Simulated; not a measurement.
## Geometry relaxation of C2F3

System: C2F3, multiplicity 2, SMILES F[C]=C(F)F.
Method: HF/3-21G, UHF.

The geometry comes from this level: PBE0-D4/def2-TZVP. Figures and captions count atoms from 1; the log counts them from 0 in places.

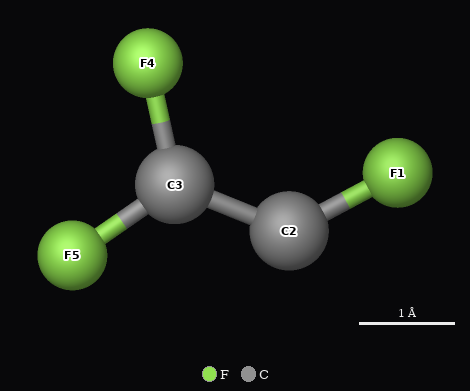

*The input geometry (ball-and-stick view, seen on its broad side; atoms are numbered from 1 in the order of the input).*

Bond lengths as drawn: C–C 1.31 Å and C–F 1.30 to 1.32 Å.

**The input**
```yaml
crystal:
  periodic: [false, false, false]
  atoms:
    - {symbol: F, position_ang: [0.577720, -1.033470, 1.511080]}
    - {symbol: C, position_ang: [0.506940, 0.038840, 0.785720]}
    - {symbol: C, position_ang: [-0.126500, 0.247860, -0.343200]}
    - {symbol: F, position_ang: [-0.848620, -0.650470, -0.980670]}
    - {symbol: F, position_ang: [-0.109540, 1.397240, -0.972920]}
basis:
  gaussian:
    orbitals: 3-21G.json
magnetization:
  spin_polarized: true
  initial_magnetization: 1
hamiltonian:
  xc: hf
relax:
  f_tol: 0.002
output: {orbitals: {seedname: orbitals}}
```

Run on 1 thread of Arm Neoverse V2, 112 GiB of memory available, shared host.

Launched with:
```bash
dft run run.yaml --threads 1 --pin off --max-ram 3480MiB --events-out events.jsonl --progress --plain --runs-dir runs
```

**Log**
```
The last accepted step is kept in runs//last_step.txt (removed where the run ends without a failure and the disk answers)
Functional definition: HF
  name "HF"
  exchange = exact_x
  correlation = 0
561 factors; integrals over basis functions are off by at most 2.6e-4 eV
mean field evaluation 1: about -10116.9870 eV, gradient 2.1e1 eV
mean field evaluation 2: about -10116.9928 eV, gradient 2.1e1 eV
mean field evaluation 4: about -10119.3937 eV, gradient 2.9e0 eV
mean field evaluation 8: about -10119.5816 eV, gradient 7.7e-1 eV
mean field -10119.66217896 eV, -371.8907257233 hartree, gradient 2.6e-5 eV, S^2 0.982443; 0 other end points of the search recorded, 0 dependent functions left out
the calculation of the forces begins
reference -10119.66217896 eV, -371.8907257233 hartree; 20, 19 occupied and 25, 26 virtual orbitals, 561 factors
relax step   1: F+E_penalty+E_count = -10119.66217896 eV  Δ(F+E_penalty+E_count) = +0.000e0 eV  max|allowed force component| = 1.690e0 eV/Å  Δτ_max = 0.0000 Å  (42 SCF iters, accepted)
these checks for a lower state are left out or cut short: starts, cluster_reference, orbital_swaps, neighbouring_geometries, increment
561 factors; integrals over basis functions are off by at most 2.6e-4 eV
mean field evaluation 16: about -10119.7100 eV, gradient 1.8e-2 eV
mean field -10119.71744128 eV, -371.8927565761 hartree, gradient 2.8e-5 eV, S^2 0.992439; 0 other end points of the search recorded, 0 dependent functions left out
the calculation of the forces begins
reference -10119.71744128 eV, -371.8927565761 hartree; 20, 19 occupied and 25, 26 virtual orbitals, 561 factors
relax step   2: F+E_penalty+E_count = -10119.71744128 eV  Δ(F+E_penalty+E_count) = -5.526e-2 eV  max|allowed force component| = 5.752e-1 eV/Å  Δτ_max = 0.0204 Å  (32 SCF iters, accepted)
these checks for a lower state are left out or cut short: starts, cluster_reference, orbital_swaps, neighbouring_geometries, increment
561 factors; integrals over basis functions are off by at most 2.6e-4 eV
mean field -10119.72350044 eV, -371.8929792462 hartree, gradient 2.6e-5 eV, S^2 0.998201; 0 other end points of the search recorded, 0 dependent functions left out
the calculation of the forces begins
reference -10119.72350044 eV, -371.8929792462 hartree; 20, 19 occupied and 25, 26 virtual orbitals, 561 factors
relax step   3: F+E_penalty+E_count = -10119.72350044 eV  Δ(F+E_penalty+E_count) = -6.059e-3 eV  max|allowed force component| = 1.115e-1 eV/Å  Δτ_max = 0.0068 Å  (32 SCF iters, accepted)
these checks for a lower state are left out or cut short: starts, cluster_reference, orbital_swaps, neighbouring_geometries, increment
561 factors; integrals over basis functions are off by at most 2.7e-4 eV
mean field -10119.72389504 eV, -371.8929937477 hartree, gradient 2.9e-5 eV, S^2 1.002021; 0 other end points of the search recorded, 0 dependent functions left out
the calculation of the forces begins
reference -10119.72389504 eV, -371.8929937477 hartree; 20, 19 occupied and 25, 26 virtual orbitals, 561 factors
relax step   4: F+E_penalty+E_count = -10119.72389504 eV  Δ(F+E_penalty+E_count) = -3.946e-4 eV  max|allowed force component| = 2.056e-2 eV/Å  Δτ_max = 0.0043 Å  (33 SCF iters, accepted)
these checks for a lower state are left out or cut short: starts, cluster_reference, orbital_swaps, neighbouring_geometries, increment
561 factors; integrals over basis functions are off by at most 2.7e-4 eV
mean field evaluation 32: about -10119.7239 eV, gradient 2.3e-2 eV
mean field -10119.72390142 eV, -371.8929939820 hartree, gradient 2.5e-5 eV, S^2 1.001215; 0 other end points of the search recorded, 0 dependent functions left out
the calculation of the forces begins
reference -10119.72390142 eV, -371.8929939820 hartree; 20, 19 occupied and 25, 26 virtual orbitals, 561 factors
relax step   5: F+E_penalty+E_count = -10119.72390142 eV  Δ(F+E_penalty+E_count) = -6.376e-6 eV  max|allowed force component| = 9.893e-3 eV/Å  Δτ_max = 0.0009 Å  (33 SCF iters, accepted)
these checks for a lower state are left out or cut short: starts, cluster_reference, orbital_swaps, neighbouring_geometries, increment
561 factors; integrals over basis functions are off by at most 2.7e-4 eV
mean field -10119.72390300 eV, -371.8929940400 hartree, gradient 2.6e-5 eV, S^2 1.001372; 0 other end points of the search recorded, 0 dependent functions left out
the calculation of the forces begins
reference -10119.72390300 eV, -371.8929940400 hartree; 20, 19 occupied and 25, 26 virtual orbitals, 561 factors
relax step   6: F+E_penalty+E_count = -10119.72390300 eV  Δ(F+E_penalty+E_count) = -1.579e-6 eV  max|allowed force component| = 7.745e-4 eV/Å  Δτ_max = 0.0003 Å  (33 SCF iters, accepted)
```

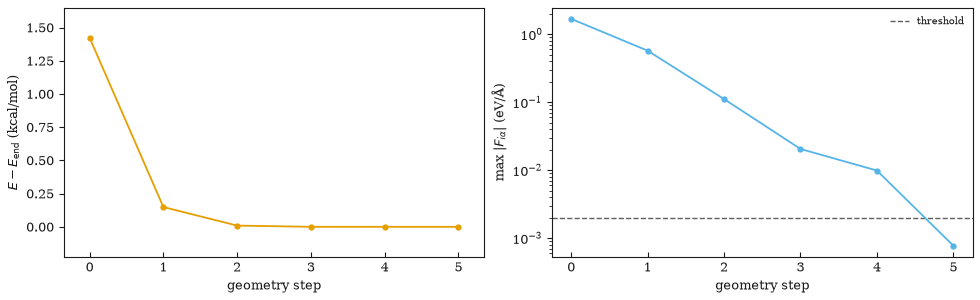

*Progress of the relaxation, step by step (the first geometry is step 0 here and step 1 in the log).*

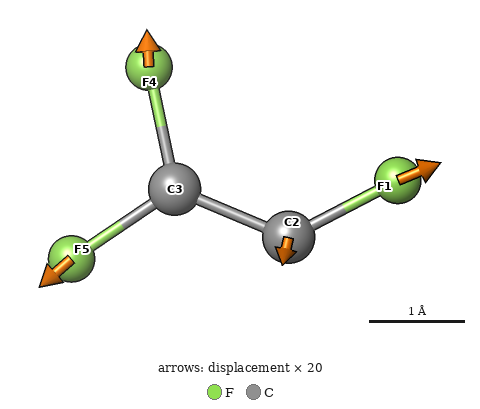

*The starting structure with the displacements as orange arrows, magnified 20 times (ball-and-stick view, seen at a tilt). The two geometries are laid on each other by the best rigid fit.*

Over 5 geometry steps the energy falls by 1.42 kcal/mol. The largest force component goes from 1.7 to 0.00077 eV/Å. The atom that moves furthest after the best rigid fit is F1 (0.025 Å). Largest moves by element: F 0.025 Å, C 0.016 Å. Among the contacts that change: F1–C2 1.297 → 1.332 Å, C3–F5 1.311 → 1.334 Å, C3–F4 1.317 → 1.336 Å. (Atoms are counted from 1 in the order of the input.)

```
561 factors; integrals over basis functions are off by at most 2.7e-4 eV
mean field -10119.72390300 eV, -371.8929940400 hartree, gradient 2.6e-5 eV, S^2 1.001372; 1 other end points of the search recorded, 0 dependent functions left out
the calculation of the forces begins
reference -10119.72390300 eV, -371.8929940400 hartree; 20, 19 occupied and 25, 26 virtual orbitals, 561 factors
Total energy: -10119.72390300 eV, -371.8929940400 hartree
Atom 0 at     0.580326    -1.053094     1.526519 Å, force     0.000154    -0.000707     0.000516 eV/Å
Atom 1 at     0.513479     0.053079     0.787919 Å, force    -0.000215     0.000681    -0.000695 eV/Å
Atom 2 at    -0.127131     0.247650    -0.344132 Å, force    -0.000459     0.000591    -0.000642 eV/Å
Atom 3 at    -0.859122    -0.666345    -0.988337 Å, force     0.000327     0.000210     0.000296 eV/Å
Atom 4 at    -0.107553     1.418710    -0.981959 Å, force     0.000193    -0.000774     0.000526 eV/Å
Dipole moment:     0.097627     0.099795     0.098527 e Å
```

**Trajectory as extended XYZ (Å, eV, eV/Å), 6 frames, from step=1 to step=6**
```
5
Properties=species:S:1:pos:R:3:forces:R:3 step=1 energy=-10119.66218
F     0.5777   -1.0335    1.5111    0.1029  -1.6415   1.1019
C     0.5069    0.0388    0.7857    0.0291   1.6895  -0.9192
C    -0.1265    0.2479   -0.3432    0.4596  -0.3819   0.9506
F    -0.8486   -0.6505   -0.9807   -0.6760  -0.8748  -0.5776
F    -0.1095    1.3972   -0.9729    0.0845   1.2086  -0.5558
5
Properties=species:S:1:pos:R:3:forces:R:3 step=2 energy=-10119.71744
F     0.5824   -1.0465    1.5260    0.0048  -0.4861   0.2855
C     0.5093    0.0446    0.7862    0.0724   0.5752  -0.2134
C    -0.1266    0.2492   -0.3441    0.0651  -0.2189   0.2291
F    -0.8564   -0.6600   -0.9877   -0.1858  -0.2340  -0.1625
F    -0.1087    1.4127   -0.9803    0.0435   0.3638  -0.1386
5
Properties=species:S:1:pos:R:3:forces:R:3 step=3 energy=-10119.72350
F     0.5830   -1.0519    1.5301   -0.0192  -0.0504  -0.0018
C     0.5114    0.0491    0.7869    0.0541   0.1115   0.0226
C    -0.1269    0.2488   -0.3444   -0.0563  -0.1017  -0.0320
F    -0.8597   -0.6649   -0.9901    0.0060   0.0125   0.0025
F    -0.1078    1.4189   -0.9824    0.0154   0.0281   0.0086
5
Properties=species:S:1:pos:R:3:forces:R:3 step=4 energy=-10119.72389
F     0.5807   -1.0528    1.5269   -0.0007  -0.0089   0.0039
C     0.5134    0.0529    0.7879   -0.0089   0.0111  -0.0206
C    -0.1274    0.2474   -0.3445    0.0105  -0.0032   0.0193
F    -0.8595   -0.6665   -0.9888    0.0023   0.0055   0.0003
F    -0.1073    1.4189   -0.9816   -0.0033  -0.0045  -0.0029
5
Properties=species:S:1:pos:R:3:forces:R:3 step=5 energy=-10119.72390
F     0.5803   -1.0532    1.5263    0.0006  -0.0003   0.0020
C     0.5135    0.0532    0.7881    0.0010  -0.0013   0.0016
C    -0.1271    0.2477   -0.3439   -0.0046   0.0026  -0.0099
F    -0.8590   -0.6663   -0.9883    0.0013  -0.0012   0.0029
F    -0.1076    1.4186   -0.9822    0.0017   0.0002   0.0034
5
Properties=species:S:1:pos:R:3:forces:R:3 step=6 energy=-10119.72390
F     0.5803   -1.0531    1.5265    0.0002  -0.0007   0.0005
C     0.5135    0.0531    0.7879   -0.0002   0.0007  -0.0007
C    -0.1271    0.2477   -0.3441   -0.0005   0.0006  -0.0006
F    -0.8591   -0.6663   -0.9883    0.0003   0.0002   0.0003
F    -0.1076    1.4187   -0.9820    0.0002  -0.0008   0.0005
```

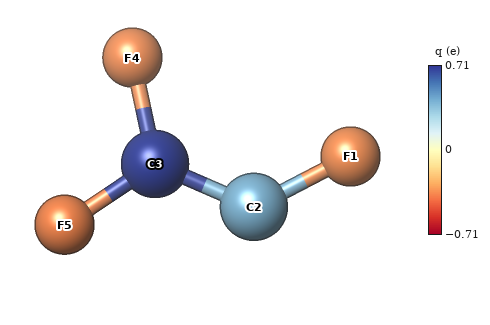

*Mulliken charges, as the colour of each atom (ball-and-stick view, seen on its broad side; atoms are numbered from 1 in the order of the input).*

By element: F −0.36 to −0.35 and C +0.38 to +0.68 e.

**Key numbers**

| quantity | value |
| --- | --- |
| outcome | converged |
| total energy | −371.892994 hartree |
| basis functions | 45 |
| largest force | 0.001 eV/Å |
| ⟨S²⟩ | 1.001 |
| SCF solution under orbital rotations | stable |
| HOMO (either spin) | −11.29 eV |
| LUMO (either spin) | 1.80 eV |
| dipole moment | 0.82 D |
| wall time | 3.6 s |
| peak memory | 0.1 GiB |

**Remarks**

⟨S²⟩ is 1.00 against 0.75 for a pure state: the solution is spin-contaminated.
